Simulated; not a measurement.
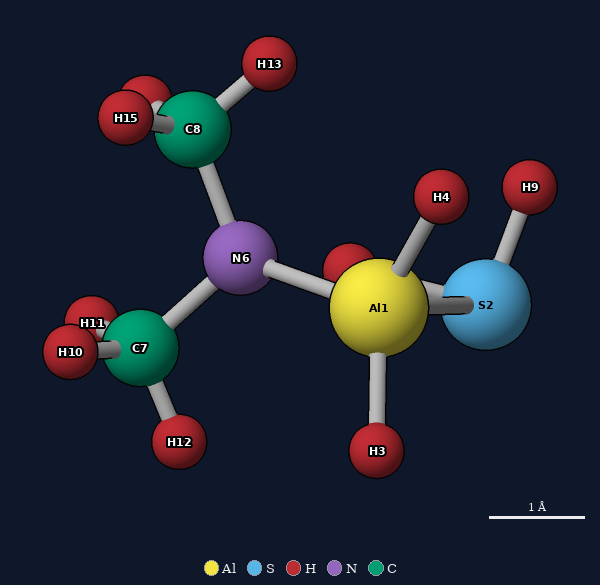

Figure 1. The input geometry (ball-and-stick view, seen on its broad side; atoms are numbered from 1 in the order of the input). Sticks mark near contacts. Bond lengths as drawn: Al–H 1.58 Å, Al–N 1.90 Å, Al–S 2.55 Å, C–H 1.08 to 1.09 Å, C–N 1.45 to 1.46 Å and H–S 1.33 to 1.49 Å.

Molecular dynamics of C2H10AlNS (part 1 of 5)

C2H10AlNS, computed with UHF/6-31G*.

It belongs to a series of runs on one base structure; here: dynamics from the highest image of the converged band. Figures and captions count atoms from 1; the log counts them from 0 in places.

Input
```yaml
crystal:
  periodic: [false, false, false]
  atoms:
    - { symbol: Al, position_ang: [0.510708, -1.52205, -0.509898] }
    - { symbol: S, position_ang: [1.683607, 0.140068, -2.050665] }
    - { symbol: H, position_ang: [-0.450632, -2.367501, -1.438811] }
    - { symbol: H, position_ang: [1.644806, -2.13038, 0.413136] }
    - { symbol: H, position_ang: [0.72629, 0.584046, -0.996532] }
    - { symbol: "N", position_ang: [-0.238111, 0.101816, 0.133447] }
    - { symbol: C, position_ang: [-1.618276, 0.432806, -0.189244] }
    - { symbol: C, position_ang: [0.1494, 0.60953, 1.440645] }
    - { symbol: H, position_ang: [2.785914, 0.333671, -1.33556] }
    - { symbol: H, position_ang: [-2.323475, -0.036335, 0.495677] }
    - { symbol: H, position_ang: [-1.779224, 1.507653, -0.143766] }
    - { symbol: H, position_ang: [-1.862344, 0.101056, -1.192197] }
    - { symbol: H, position_ang: [1.194599, 0.396366, 1.635115] }
    - { symbol: H, position_ang: [0.011074, 1.687268, 1.49461] }
    - { symbol: H, position_ang: [-0.434336, 0.161987, 2.244042] }
magnetization:
  spin_polarized: true
basis:
  gaussian: { orbitals: "6-31G*" }
hamiltonian:
  xc: hf
md:
  timestep: 0.5
  n_steps: 200
  ensemble: nve
  temperature: 100.0
  initial_velocities: maxwell_boltzmann
  seed: 8419
```

Hardware: 2 threads of AMD EPYC (Zen 5), 16 GiB of memory available, shared host.

Run as:
```bash
dft run input.yaml --threads 2 --pin off --max-ram 3072MiB --backend cpu --events-out ev --progress --plain --runs-dir out
```

Log
```
Engine: dft, x86_64-unknown-linux-gnu
Functional definition: HF
  exchange = exact_x
  correlation = 0
1181 factors; integrals over basis functions are off by at most 5.0e-4 eV
mean field evaluation 1: about -21096.9507 eV, gradient 2.1e1 eV
mean field evaluation 2: about -21097.0468 eV, gradient 2.1e1 eV
mean field evaluation 4: about -21099.5352 eV, gradient 3.4e0 eV
mean field evaluation 8: about -21099.5966 eV, gradient 1.4e-1 eV
mean field -21099.59681675 eV, -775.3958811953 hartree, gradient 9.1e-6 eV, S^2 0.000000; 0 other end points of the search recorded, 0 dependent functions left out
the calculation of the forces begins
reference -21099.59681675 eV, -775.3958811953 hartree; 29, 29 occupied and 74, 74 virtual orbitals, 1181 factors
md step     0: t =     0.00 fs  T =   100.0 K  F+E_penalty+E_count = -21099.59681675 eV  E_kin = 0.168038 eV  conserved = -21099.42877876 eV  (41 SCF iters)
these checks for a lower state are left out or cut short: starts, cluster_reference, orbital_swaps, neighbouring_geometries, increment
1181 factors; integrals over basis functions are off by at most 5.0e-4 eV
mean field evaluation 16: about -21099.5923 eV, gradient 1.4e-3 eV
mean field -21099.59231735 eV, -775.3957158451 hartree, gradient 1.9e-5 eV, S^2 0.000000; 0 other end points of the search recorded, 0 dependent functions left out
the calculation of the forces begins
reference -21099.59231735 eV, -775.3957158451 hartree; 29, 29 occupied and 74, 74 virtual orbitals, 1181 factors
md step     1: t =     0.50 fs  T =    97.4 K  F+E_penalty+E_count = -21099.59231735 eV  E_kin = 0.163594 eV  conserved = -21099.42872369 eV  (31 SCF iters)
[... from here on the SCF iterations and repeated set-up lines of each step are left out, up to the last step ...]
md step     2: t =     1.00 fs  T =    90.0 K  F+E_penalty+E_count = -21099.57979469 eV  E_kin = 0.151251 eV  conserved = -21099.42854383 eV  (33 SCF iters)
md step     3: t =     1.50 fs  T =    79.6 K  F+E_penalty+E_count = -21099.56211963 eV  E_kin = 0.133831 eV  conserved = -21099.42828846 eV  (34 SCF iters)
md step     4: t =     2.00 fs  T =    68.6 K  F+E_penalty+E_count = -21099.54332446 eV  E_kin = 0.115290 eV  conserved = -21099.42803425 eV  (33 SCF iters)
md step     5: t =     2.50 fs  T =    59.2 K  F+E_penalty+E_count = -21099.52740295 eV  E_kin = 0.099542 eV  conserved = -21099.42786058 eV  (33 SCF iters)
md step     6: t =     3.00 fs  T =    53.1 K  F+E_penalty+E_count = -21099.51708870 eV  E_kin = 0.089273 eV  conserved = -21099.42781603 eV  (33 SCF iters)
md step     7: t =     3.50 fs  T =    50.7 K  F+E_penalty+E_count = -21099.51308900 eV  E_kin = 0.085187 eV  conserved = -21099.42790171 eV  (32 SCF iters)
md step     8: t =     4.00 fs  T =    51.2 K  F+E_penalty+E_count = -21099.51407146 eV  E_kin = 0.086000 eV  conserved = -21099.42807142 eV  (32 SCF iters)
md step     9: t =     4.50 fs  T =    53.0 K  F+E_penalty+E_count = -21099.51738645 eV  E_kin = 0.089135 eV  conserved = -21099.42825153 eV  (35 SCF iters)
md step    10: t =     5.00 fs  T =    54.6 K  F+E_penalty+E_count = -21099.52019537 eV  E_kin = 0.091821 eV  conserved = -21099.42837434 eV  (32 SCF iters)
md step    11: t =     5.50 fs  T =    54.8 K  F+E_penalty+E_count = -21099.52053164 eV  E_kin = 0.092131 eV  conserved = -21099.42840030 eV  (32 SCF iters)
md step    12: t =     6.00 fs  T =    53.3 K  F+E_penalty+E_count = -21099.51793226 eV  E_kin = 0.089605 eV  conserved = -21099.42832771 eV  (33 SCF iters)
md step    13: t =     6.50 fs  T =    50.8 K  F+E_penalty+E_count = -21099.51347996 eV  E_kin = 0.085291 eV  conserved = -21099.42818905 eV  (32 SCF iters)
md step    14: t =     7.00 fs  T =    48.4 K  F+E_penalty+E_count = -21099.50930609 eV  E_kin = 0.081269 eV  conserved = -21099.42803720 eV  (33 SCF iters)
md step    15: t =     7.50 fs  T =    47.5 K  F+E_penalty+E_count = -21099.50776132 eV  E_kin = 0.079833 eV  conserved = -21099.42792871 eV  (35 SCF iters)
md step    16: t =     8.00 fs  T =    49.2 K  F+E_penalty+E_count = -21099.51053787 eV  E_kin = 0.082635 eV  conserved = -21099.42790281 eV  (34 SCF iters)
md step    17: t =     8.50 fs  T =    53.6 K  F+E_penalty+E_count = -21099.51804632 eV  E_kin = 0.090076 eV  conserved = -21099.42796986 eV  (34 SCF iters)
md step    18: t =     9.00 fs  T =    60.2 K  F+E_penalty+E_count = -21099.52924625 eV  E_kin = 0.101137 eV  conserved = -21099.42810892 eV  (33 SCF iters)
md step    19: t =     9.50 fs  T =    67.7 K  F+E_penalty+E_count = -21099.54196820 eV  E_kin = 0.113691 eV  conserved = -21099.42827674 eV  (34 SCF iters)
md step    20: t =    10.00 fs  T =    74.5 K  F+E_penalty+E_count = -21099.55358678 eV  E_kin = 0.125163 eV  conserved = -21099.42842381 eV  (33 SCF iters)
md step    21: t =    10.50 fs  T =    79.3 K  F+E_penalty+E_count = -21099.56180223 eV  E_kin = 0.133293 eV  conserved = -21099.42850909 eV  (35 SCF iters)
md step    22: t =    11.00 fs  T =    81.4 K  F+E_penalty+E_count = -21099.56530054 eV  E_kin = 0.136794 eV  conserved = -21099.42850698 eV  (35 SCF iters)
md step    23: t =    11.50 fs  T =    80.8 K  F+E_penalty+E_count = -21099.56415962 eV  E_kin = 0.135748 eV  conserved = -21099.42841115 eV  (34 SCF iters)
md step    24: t =    12.00 fs  T =    78.4 K  F+E_penalty+E_count = -21099.55995525 eV  E_kin = 0.131724 eV  conserved = -21099.42823166 eV  (41 SCF iters)
md step    25: t =    12.50 fs  T =    75.9 K  F+E_penalty+E_count = -21099.55558760 eV  E_kin = 0.127594 eV  conserved = -21099.42799403 eV  (35 SCF iters)
md step    26: t =    13.00 fs  T =    75.7 K  F+E_penalty+E_count = -21099.55485925 eV  E_kin = 0.127124 eV  conserved = -21099.42773547 eV  (33 SCF iters)
md step    27: t =    13.50 fs  T =    80.0 K  F+E_penalty+E_count = -21099.56187762 eV  E_kin = 0.134382 eV  conserved = -21099.42749553 eV  (33 SCF iters)
md step    28: t =    14.00 fs  T =    91.1 K  F+E_penalty+E_count = -21099.58044399 eV  E_kin = 0.153145 eV  conserved = -21099.42729913 eV  (33 SCF iters)
md step    29: t =    14.50 fs  T =   111.0 K  F+E_penalty+E_count = -21099.61369705 eV  E_kin = 0.186560 eV  conserved = -21099.42713694 eV  (37 SCF iters)
md step    30: t =    15.00 fs  T =   141.2 K  F+E_penalty+E_count = -21099.66428367 eV  E_kin = 0.237319 eV  conserved = -21099.42696516 eV  (38 SCF iters)
md step    31: t =    15.50 fs  T =   183.5 K  F+E_penalty+E_count = -21099.73508161 eV  E_kin = 0.308346 eV  conserved = -21099.42673534 eV  (36 SCF iters)
md step    32: t =    16.00 fs  T =   240.2 K  F+E_penalty+E_count = -21099.83002691 eV  E_kin = 0.403561 eV  conserved = -21099.42646568 eV  (37 SCF iters)
md step    33: t =    16.50 fs  T =   314.0 K  F+E_penalty+E_count = -21099.95397022 eV  E_kin = 0.527607 eV  conserved = -21099.42636326 eV  (36 SCF iters)
md step    34: t =    17.00 fs  T =   406.4 K  F+E_penalty+E_count = -21100.10981056 eV  E_kin = 0.682830 eV  conserved = -21099.42698018 eV  (35 SCF iters)
md step    35: t =    17.50 fs  T =   512.6 K  F+E_penalty+E_count = -21100.29075340 eV  E_kin = 0.861431 eV  conserved = -21099.42932262 eV  (36 SCF iters)
md step    36: t =    18.00 fs  T =   614.2 K  F+E_penalty+E_count = -21100.46663557 eV  E_kin = 1.032064 eV  conserved = -21099.43457199 eV  (35 SCF iters)
md step    37: t =    18.50 fs  T =   670.9 K  F+E_penalty+E_count = -21100.56984675 eV  E_kin = 1.127314 eV  conserved = -21099.44253319 eV  (35 SCF iters)
md step    38: t =    19.00 fs  T =   629.7 K  F+E_penalty+E_count = -21100.50588950 eV  E_kin = 1.058068 eV  conserved = -21099.44782151 eV  (35 SCF iters)
md step    39: t =    19.50 fs  T =   476.9 K  F+E_penalty+E_count = -21100.23999906 eV  E_kin = 0.801407 eV  conserved = -21099.43859165 eV  (37 SCF iters)
md step    40: t =    20.00 fs  T =   317.1 K  F+E_penalty+E_count = -21099.94887037 eV  E_kin = 0.532839 eV  conserved = -21099.41603131 eV  (35 SCF iters)
md step    41: t =    20.50 fs  T =   323.5 K  F+E_penalty+E_count = -21099.95663117 eV  E_kin = 0.543563 eV  conserved = -21099.41306796 eV  (38 SCF iters)
md step    42: t =    21.00 fs  T =   515.1 K  F+E_penalty+E_count = -21100.30153665 eV  E_kin = 0.865635 eV  conserved = -21099.43590187 eV  (35 SCF iters)
md step    43: t =    21.50 fs  T =   721.6 K  F+E_penalty+E_count = -21100.66260681 eV  E_kin = 1.212583 eV  conserved = -21099.45002355 eV  (37 SCF iters)
md step    44: t =    22.00 fs  T =   805.5 K  F+E_penalty+E_count = -21100.80065570 eV  E_kin = 1.353538 eV  conserved = -21099.44711795 eV  (35 SCF iters)
md step    45: t =    22.50 fs  T =   760.0 K  F+E_penalty+E_count = -21100.71598122 eV  E_kin = 1.277108 eV  conserved = -21099.43887328 eV  (35 SCF iters)
md step    46: t =    23.00 fs  T =   640.5 K  F+E_penalty+E_count = -21100.50858827 eV  E_kin = 1.076290 eV  conserved = -21099.43229806 eV  (37 SCF iters)
md step    47: t =    23.50 fs  T =   500.5 K  F+E_penalty+E_count = -21100.26941719 eV  E_kin = 0.840975 eV  conserved = -21099.42844170 eV  (41 SCF iters)
md step    48: t =    24.00 fs  T =   374.2 K  F+E_penalty+E_count = -21100.05525087 eV  E_kin = 0.628785 eV  conserved = -21099.42646606 eV  (41 SCF iters)
md step    49: t =    24.50 fs  T =   280.3 K  F+E_penalty+E_count = -21099.89653069 eV  E_kin = 0.471031 eV  conserved = -21099.42549931 eV  (41 SCF iters)
md step    50: t =    25.00 fs  T =   228.4 K  F+E_penalty+E_count = -21099.80873247 eV  E_kin = 0.383715 eV  conserved = -21099.42501735 eV  (36 SCF iters)
md step    51: t =    25.50 fs  T =   223.1 K  F+E_penalty+E_count = -21099.79972523 eV  E_kin = 0.374921 eV  conserved = -21099.42480403 eV  (39 SCF iters)
md step    52: t =    26.00 fs  T =   266.6 K  F+E_penalty+E_count = -21099.87291237 eV  E_kin = 0.448046 eV  conserved = -21099.42486676 eV  (35 SCF iters)
md step    53: t =    26.50 fs  T =   358.1 K  F+E_penalty+E_count = -21100.02709455 eV  E_kin = 0.601671 eV  conserved = -21099.42542400 eV  (39 SCF iters)
md step    54: t =    27.00 fs  T =   491.7 K  F+E_penalty+E_count = -21100.25323101 eV  E_kin = 0.826249 eV  conserved = -21099.42698221 eV  (37 SCF iters)
md step    55: t =    27.50 fs  T =   652.6 K  F+E_penalty+E_count = -21100.52714681 eV  E_kin = 1.096687 eV  conserved = -21099.43045983 eV  (37 SCF iters)
md step    56: t =    28.00 fs  T =   809.3 K  F+E_penalty+E_count = -21100.79702481 eV  E_kin = 1.359940 eV  conserved = -21099.43708474 eV  (36 SCF iters)
md step    57: t =    28.50 fs  T =   905.9 K  F+E_penalty+E_count = -21100.96929067 eV  E_kin = 1.522275 eV  conserved = -21099.44701560 eV  (35 SCF iters)
md step    58: t =    29.00 fs  T =   870.4 K  F+E_penalty+E_count = -21100.91727062 eV  E_kin = 1.462585 eV  conserved = -21099.45468561 eV  (35 SCF iters)
md step    59: t =    29.50 fs  T =   674.9 K  F+E_penalty+E_count = -21100.57870914 eV  E_kin = 1.134066 eV  conserved = -21099.44464311 eV  (37 SCF iters)
md step    60: t =    30.00 fs  T =   445.0 K  F+E_penalty+E_count = -21100.16211553 eV  E_kin = 0.747701 eV  conserved = -21099.41441428 eV  (36 SCF iters)
md step    61: t =    30.50 fs  T =   416.8 K  F+E_penalty+E_count = -21100.10865602 eV  E_kin = 0.700361 eV  conserved = -21099.40829515 eV  (36 SCF iters)
md step    62: t =    31.00 fs  T =   632.3 K  F+E_penalty+E_count = -21100.50015540 eV  E_kin = 1.062448 eV  conserved = -21099.43770712 eV  (36 SCF iters)
md step    63: t =    31.50 fs  T =   873.6 K  F+E_penalty+E_count = -21100.92255860 eV  E_kin = 1.467917 eV  conserved = -21099.45464143 eV  (38 SCF iters)
md step    64: t =    32.00 fs  T =   968.5 K  F+E_penalty+E_count = -21101.07713155 eV  E_kin = 1.627414 eV  conserved = -21099.44971732 eV  (37 SCF iters)
md step    65: t =    32.50 fs  T =   915.3 K  F+E_penalty+E_count = -21100.97729645 eV  E_kin = 1.538000 eV  conserved = -21099.43929677 eV  (36 SCF iters)
md step    66: t =    33.00 fs  T =   783.8 K  F+E_penalty+E_count = -21100.74891390 eV  E_kin = 1.317158 eV  conserved = -21099.43175613 eV  (37 SCF iters)
md step    67: t =    33.50 fs  T =   635.2 K  F+E_penalty+E_count = -21100.49525042 eV  E_kin = 1.067408 eV  conserved = -21099.42784249 eV  (39 SCF iters)
md step    68: t =    34.00 fs  T =   503.9 K  F+E_penalty+E_count = -21100.27295840 eV  E_kin = 0.846701 eV  conserved = -21099.42625785 eV  (37 SCF iters)
md step    69: t =    34.50 fs  T =   404.7 K  F+E_penalty+E_count = -21100.10591786 eV  E_kin = 0.680119 eV  conserved = -21099.42579905 eV  (38 SCF iters)
md step    70: t =    35.00 fs  T =   342.6 K  F+E_penalty+E_count = -21100.00148977 eV  E_kin = 0.575773 eV  conserved = -21099.42571631 eV  (41 SCF iters)
md step    71: t =    35.50 fs  T =   318.8 K  F+E_penalty+E_count = -21099.96130236 eV  E_kin = 0.535665 eV  conserved = -21099.42563701 eV  (33 SCF iters)
md step    72: t =    36.00 fs  T =   334.0 K  F+E_penalty+E_count = -21099.98676286 eV  E_kin = 0.561295 eV  conserved = -21099.42546790 eV  (33 SCF iters)
md step    73: t =    36.50 fs  T =   389.8 K  F+E_penalty+E_count = -21100.08044489 eV  E_kin = 0.655081 eV  conserved = -21099.42536415 eV  (39 SCF iters)
md step    74: t =    37.00 fs  T =   486.8 K  F+E_penalty+E_count = -21100.24373838 eV  E_kin = 0.817958 eV  conserved = -21099.42578018 eV  (37 SCF iters)
md step    75: t =    37.50 fs  T =   620.4 K  F+E_penalty+E_count = -21100.47011810 eV  E_kin = 1.042532 eV  conserved = -21099.42758589 eV  (38 SCF iters)
md step    76: t =    38.00 fs  T =   773.9 K  F+E_penalty+E_count = -21100.73265415 eV  E_kin = 1.300500 eV  conserved = -21099.43215371 eV  (35 SCF iters)
md step    77: t =    38.50 fs  T =   907.4 K  F+E_penalty+E_count = -21100.96570996 eV  E_kin = 1.524837 eV  conserved = -21099.44087335 eV  (37 SCF iters)
md step    78: t =    39.00 fs  T =   951.5 K  F+E_penalty+E_count = -21101.05126368 eV  E_kin = 1.598881 eV  conserved = -21099.45238248 eV  (37 SCF iters)
md step    79: t =    39.50 fs  T =   832.9 K  F+E_penalty+E_count = -21100.85535119 eV  E_kin = 1.399602 eV  conserved = -21099.45574871 eV  (34 SCF iters)
md step    80: t =    40.00 fs  T =   575.6 K  F+E_penalty+E_count = -21100.40006698 eV  E_kin = 0.967170 eV  conserved = -21099.43289677 eV  (35 SCF iters)
md step    81: t =    40.50 fs  T =   396.7 K  F+E_penalty+E_count = -21100.06982349 eV  E_kin = 0.666609 eV  conserved = -21099.40321493 eV  (35 SCF iters)
md step    82: t =    41.00 fs  T =   509.4 K  F+E_penalty+E_count = -21100.27506985 eV  E_kin = 0.855999 eV  conserved = -21099.41907100 eV  (36 SCF iters)
md step    83: t =    41.50 fs  T =   803.7 K  F+E_penalty+E_count = -21100.80160758 eV  E_kin = 1.350459 eV  conserved = -21099.45114841 eV  (35 SCF iters)
md step    84: t =    42.00 fs  T =  1016.1 K  F+E_penalty+E_count = -21101.16415533 eV  E_kin = 1.707472 eV  conserved = -21099.45668312 eV  (35 SCF iters)
md step    85: t =    42.50 fs  T =  1047.8 K  F+E_penalty+E_count = -21101.20711683 eV  E_kin = 1.760714 eV  conserved = -21099.44640242 eV  (37 SCF iters)
md step    86: t =    43.00 fs  T =   950.2 K  F+E_penalty+E_count = -21101.03277464 eV  E_kin = 1.596707 eV  conserved = -21099.43606783 eV  (37 SCF iters)
md step    87: t =    43.50 fs  T =   801.8 K  F+E_penalty+E_count = -21100.77714840 eV  E_kin = 1.347355 eV  conserved = -21099.42979296 eV  (36 SCF iters)
md step    88: t =    44.00 fs  T =   656.8 K  F+E_penalty+E_count = -21100.53033316 eV  E_kin = 1.103598 eV  conserved = -21099.42673548 eV  (38 SCF iters)
md step    89: t =    44.50 fs  T =   543.4 K  F+E_penalty+E_count = -21100.33853641 eV  E_kin = 0.913062 eV  conserved = -21099.42547440 eV  (43 SCF iters)
md step    90: t =    45.00 fs  T =   474.1 K  F+E_penalty+E_count = -21100.22169270 eV  E_kin = 0.796640 eV  conserved = -21099.42505283 eV  (38 SCF iters)
md step    91: t =    45.50 fs  T =   453.4 K  F+E_penalty+E_count = -21100.18683432 eV  E_kin = 0.761853 eV  conserved = -21099.42498164 eV  (37 SCF iters)
md step    92: t =    46.00 fs  T =   482.1 K  F+E_penalty+E_count = -21100.23528551 eV  E_kin = 0.810183 eV  conserved = -21099.42510272 eV  (35 SCF iters)
md step    93: t =    46.50 fs  T =   559.1 K  F+E_penalty+E_count = -21100.36505743 eV  E_kin = 0.939526 eV  conserved = -21099.42553172 eV  (43 SCF iters)
md step    94: t =    47.00 fs  T =   679.9 K  F+E_penalty+E_count = -21100.56915105 eV  E_kin = 1.142447 eV  conserved = -21099.42670450 eV  (39 SCF iters)
md step    95: t =    47.50 fs  T =   832.9 K  F+E_penalty+E_count = -21100.82916179 eV  E_kin = 1.399654 eV  conserved = -21099.42950755 eV  (38 SCF iters)
md step    96: t =    48.00 fs  T =   992.3 K  F+E_penalty+E_count = -21101.10279699 eV  E_kin = 1.667490 eV  conserved = -21099.43530688 eV  (38 SCF iters)
md step    97: t =    48.50 fs  T =  1107.8 K  F+E_penalty+E_count = -21101.30656491 eV  E_kin = 1.861479 eV  conserved = -21099.44508548 eV  (36 SCF iters)
md step    98: t =    49.00 fs  T =  1103.8 K  F+E_penalty+E_count = -21101.31040820 eV  E_kin = 1.854823 eV  conserved = -21099.45558519 eV  (36 SCF iters)
md step    99: t =    49.50 fs  T =   923.2 K  F+E_penalty+E_count = -21101.00379410 eV  E_kin = 1.551287 eV  conserved = -21099.45250675 eV  (35 SCF iters)
md step   100: t =    50.00 fs  T =   643.5 K  F+E_penalty+E_count = -21100.50403331 eV  E_kin = 1.081309 eV  conserved = -21099.42272475 eV  (35 SCF iters)
md step   101: t =    50.50 fs  T =   516.2 K  F+E_penalty+E_count = -21100.27007117 eV  E_kin = 0.867398 eV  conserved = -21099.40267309 eV  (36 SCF iters)
md step   102: t =    51.00 fs  T =   680.9 K  F+E_penalty+E_count = -21100.57326964 eV  E_kin = 1.144210 eV  conserved = -21099.42905959 eV  (37 SCF iters)
md step   103: t =    51.50 fs  T =   950.8 K  F+E_penalty+E_count = -21101.05244081 eV  E_kin = 1.597723 eV  conserved = -21099.45471786 eV  (35 SCF iters)
md step   104: t =    52.00 fs  T =  1094.3 K  F+E_penalty+E_count = -21101.29270949 eV  E_kin = 1.838798 eV  conserved = -21099.45391131 eV  (34 SCF iters)
md step   105: t =    52.50 fs  T =  1066.4 K  F+E_penalty+E_count = -21101.23495625 eV  E_kin = 1.792030 eV  conserved = -21099.44292589 eV  (35 SCF iters)
md step   106: t =    53.00 fs  T =   934.3 K  F+E_penalty+E_count = -21101.00374331 eV  E_kin = 1.569979 eV  conserved = -21099.43376407 eV  (37 SCF iters)
md step   107: t =    53.50 fs  T =   770.9 K  F+E_penalty+E_count = -21100.72381403 eV  E_kin = 1.295325 eV  conserved = -21099.42848910 eV  (39 SCF iters)
md step   108: t =    54.00 fs  T =   622.8 K  F+E_penalty+E_count = -21100.47247137 eV  E_kin = 1.046495 eV  conserved = -21099.42597646 eV  (39 SCF iters)
md step   109: t =    54.50 fs  T =   513.8 K  F+E_penalty+E_count = -21100.28838508 eV  E_kin = 0.863412 eV  conserved = -21099.42497295 eV  (42 SCF iters)
md step   110: t =    55.00 fs  T =   454.1 K  F+E_penalty+E_count = -21100.18773424 eV  E_kin = 0.763045 eV  conserved = -21099.42468881 eV  (47 SCF iters)
```

Time and hardware: the run behind this (15 atoms in its input) took 4 min (wall time) on 2 threads of AMD EPYC 9R45 (Zen 5). The machine was shared, so the time is rough. The program was a development build.
